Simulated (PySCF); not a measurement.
Excited-state calculation of C6H12Si

C6H12Si, SMILES C1C[SiH](C2CC2)C1, computed with TDDFT PBE0/pcSseg-1, vertical, gas phase, core orbitals frozen in the response (PySCF 2.14.0).

The geometry comes from this level: GFN2-xTB. It belongs to a series of runs on one base structure; here: PBE0/pcSseg-1; 12 states.

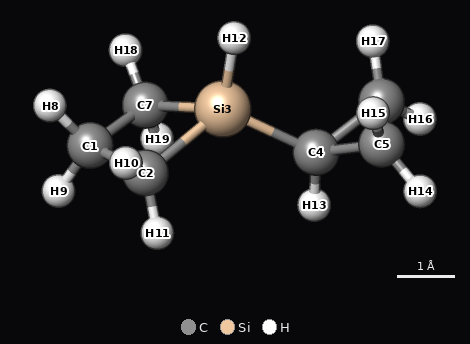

The input geometry (ball-and-stick view, seen at a tilt; atoms are numbered from 1 in the order of the input).

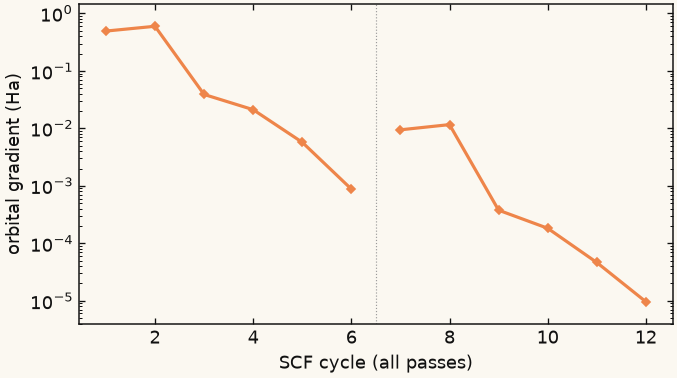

Convergence of the self-consistent field: orbital gradient against the SCF cycle. The dotted line marks the change from a coarse to the final integration grid. The first 6 cycles use a coarse grid, the final grid takes over at cycle 7, and the field converges after 12 cycles in all.

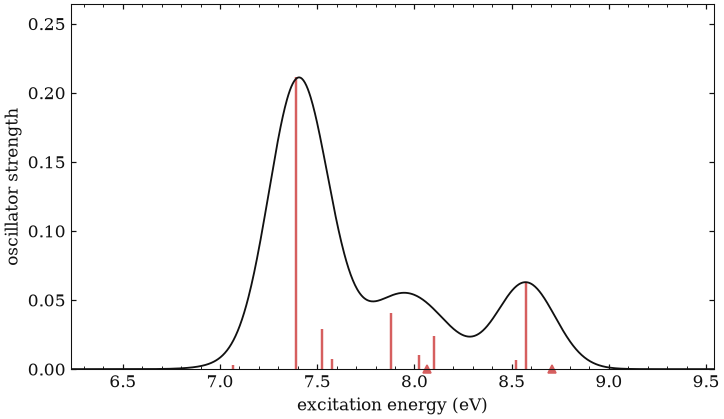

Computed excitations as sticks (degenerate states added up, dark ones marked on the axis), with a Gaussian envelope of 0.35 eV full width at half maximum, scaled to the tallest. Of the 12 states the lowest lies at 7.07 eV (f = 0.003); the strongest line is at 7.39 eV, or 168 nm (f = 0.211).

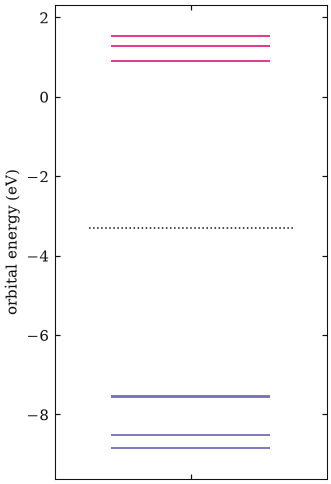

Orbital energies near the frontier; the dotted line parts filled from empty levels, and levels within 0.02 eV of each other stand side by side. Highest filled −7.54 eV, lowest empty 0.91 eV, 8.45 eV apart.

The input that produced these results follows, with the program's output.

The input
```
{"job": {"kind": "uv", "xc": "PBE0", "basis": "pcSseg-1", "nstates": 12, "ntriplets": 2, "tda": false}, "charge": 0, "multiplicity": 1}
C      2.599996     0.008028     0.068236
C      1.616679    -1.174371    -0.009641
Si     0.184687     0.023668    -0.417264
C     -1.358434    -0.028697     0.650750
C     -2.574892    -0.753527     0.147411
C     -2.577922     0.734959     0.216289
C      1.610237     1.187288     0.099065
H      3.217933     0.050476    -0.827027
H      3.261861    -0.030403     0.932605
H      1.891773    -1.923532    -0.746905
H      1.518050    -1.682076     0.947644
H     -0.175653     0.088241    -1.841253
H     -1.204072    -0.077320     1.722219
H     -3.175393    -1.303304     0.856655
H     -2.524829    -1.217309    -0.825734
H     -3.180865     1.214805     0.972959
H     -2.530266     1.286083    -0.710293
H      1.881957     2.002490    -0.565899
H      1.509352     1.603751     1.099259
```

The first line tells a small driver script what to run in PySCF; the rest is the geometry in Å.

Command:
```bash
OMP_NUM_THREADS=1 python <driver script> task.json out
```

What the program printed
```
coarse grid: 15584 points
cycle   1  E = -524.7493086705  dE =  8.261e-01  |g| = 4.938e-01  |ddm| = 3.844e+00
cycle   2  E = -524.7213929189  dE =  2.792e-02  |g| = 5.984e-01  |ddm| = 9.872e-01
cycle   3  E = -524.8157416068  dE = -9.435e-02  |g| = 3.893e-02  |ddm| = 5.784e-01
cycle   4  E = -524.8160069710  dE = -2.654e-04  |g| = 2.115e-02  |ddm| = 5.797e-02
cycle   5  E = -524.8161141353  dE = -1.072e-04  |g| = 5.722e-03  |ddm| = 2.404e-02
cycle   6  E = -524.8161220715  dE = -7.936e-06  |g| = 8.777e-04  |ddm| = 6.086e-03
final grid: 143640 points
cycle   7  E = -524.8587888197  dE = -3.829e-05  |g| = 9.433e-03  |ddm| = 2.966e-02
cycle   8  E = -524.8587775930  dE =  1.123e-05  |g| = 1.162e-02  |ddm| = 1.834e-02
cycle   9  E = -524.8588122239  dE = -3.463e-05  |g| = 3.763e-04  |ddm| = 9.919e-03
cycle  10  E = -524.8588122453  dE = -2.138e-08  |g| = 1.824e-04  |ddm| = 5.130e-04
cycle  11  E = -524.8588122532  dE = -7.917e-09  |g| = 4.629e-05  |ddm| = 2.018e-04
cycle  12  E = -524.8588122537  dE = -4.918e-10  |g| = 9.596e-06  |ddm| = 5.416e-05
converged SCF energy = -524.8588122537

Static polarisability (au): isotropic 85.179, principal 73.192 77.793 104.553

Singlet excitations
state   eV       nm        f      main configurations
  1   7.0653    175.5   0.00284   H->L 0.96
  2   7.3909    167.8   0.21113   H-1->L 0.94
  3   7.5268    164.7   0.02902   H-1->L+1 0.95
  4   7.5762    163.6   0.00760   H->L+1 0.96
  5   7.8768    157.4   0.02264   H->L+2 0.75, H->L+3 0.17
  6   7.8788    157.4   0.01819   H-1->L+2 0.49, H-1->L+3 0.39
  7   8.0248    154.5   0.01041   H->L+3 0.80, H->L+2 0.15
  8   8.0658    153.7   0.00112   H-1->L+2 0.44, H-1->L+3 0.34, H-2->L 0.16
  9   8.1026    153.0   0.02418   H-2->L 0.73, H-1->L+3 0.23
 10   8.5199    145.5   0.00652   H-3->L 0.57, H-2->L+1 0.31
 11   8.5755    144.6   0.06295   H-2->L+1 0.49, H-3->L 0.38
 12   8.7088    142.4   0.00135   H-4->L 0.85

Triplet excitations (Tamm-Dancoff, eV): 6.5102 6.7069
```

Key numbers

- outcome: converged
- total energy: −524.858812 hartree
- HOMO: −7.54 eV
- LUMO: 0.91 eV
- dipole moment: 0.76 D
- mean polarisability: 85.18 a.u.
- lowest singlet excitation: 7.07 eV
- hardware: 1 CPU thread, shared host
- wall time: 61 s
- peak memory: 0.83 GiB

Notes

Settings chosen away from the usual ones: PBE0/pcSseg-1; 12 states.

Hardware: one thread of AMD EPYC 7R13. The machine was shared with other jobs.
